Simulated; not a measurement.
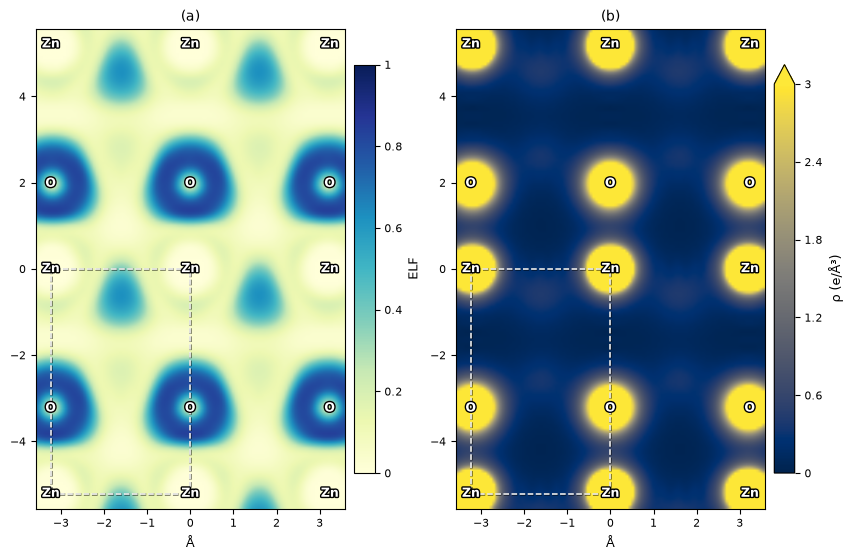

ZnO. (a) electron localisation function; (b) valence charge density (pseudo) on the (100) plane of the conventional cell.

Space group P6₃mc; a generated structure, not necessarily the stable one.

Computed with an electronic-structure code, DFT r2SCAN, scalar-relativistic, plane waves, PAW.

Input

```
crystal:
  lattice:
    - [3.25, 0.0, 0.0]
    - [-1.625, 2.8145825623, 0.0]
    - [0.0, 0.0, 5.207]
  atoms:
    - { symbol: Zn, position: [0.3333333333, 0.6666666667, 0.0] }
    - { symbol: Zn, position: [0.6666666667, 0.3333333333, 0.5] }
    - { symbol: O, position: [0.3333333333, 0.6666666667, 0.382] }
    - { symbol: O, position: [0.6666666667, 0.3333333333, 0.882] }
scf:
  occupations: { method: fixed }
output:
  forces: true
  stress: true
  eigenvalues: true
  write_density: true
  write_potential: true
  elf: true
  volumetric_format: npy
hamiltonian:
  xc: r2scan
basis:
  ecutwfc: 560
kpoints:
  mp_grid: { grid: [9, 9, 6] }
relax:
  f_tol: 0.001
  max_steps: 60
  cell: { stress_tol: 0.005, p_target: 0 }
```

Run with:

```sh
dft run input.yaml --threads 2 --pin off --max-ram 6144MiB --backend cpu --events-out ev --progress --plain --runs-dir out
```

Below, planes, directions and counts refer to the conventional cell (a = 3.24 Å, b = 3.24 Å, c = 5.21 Å, α = 90.00°, β = 90.00°, γ = 120.00°).

The fields are those of the relaxed geometry.

**Interpret the plot.**

The plane passes through Zn and O nuclei. Atoms just off the plane (Zn, 0.9 Å away and O, 0.9 Å away) can leave unmarked features too. Zn–O (1.98 Å): ρ at the midpoint is about 0.58 e/Å³; the ELF peaks at about 0.85 in the valence shell of O, 0.6 Å from its nucleus, and is about 0.25 at the midpoint (no shared electron pair shows on this line). Between the atoms the lowest density in this plane is 0.04 e/Å³.

**Metal or insulator at this level of theory?**

It is gapped, with a Kohn–Sham gap of 1.2 eV on the k-point mesh (the band edges may lie off the mesh, which would make the gap smaller).

The r2SCAN cell relaxation behind this (4 atoms in its input) took 24 s of wall time on 2 threads of Intel Xeon 6975P-C (Granite Rapids), with a peak memory of 0.57 GiB. The host was shared, so the time is rough. The program was a development build.
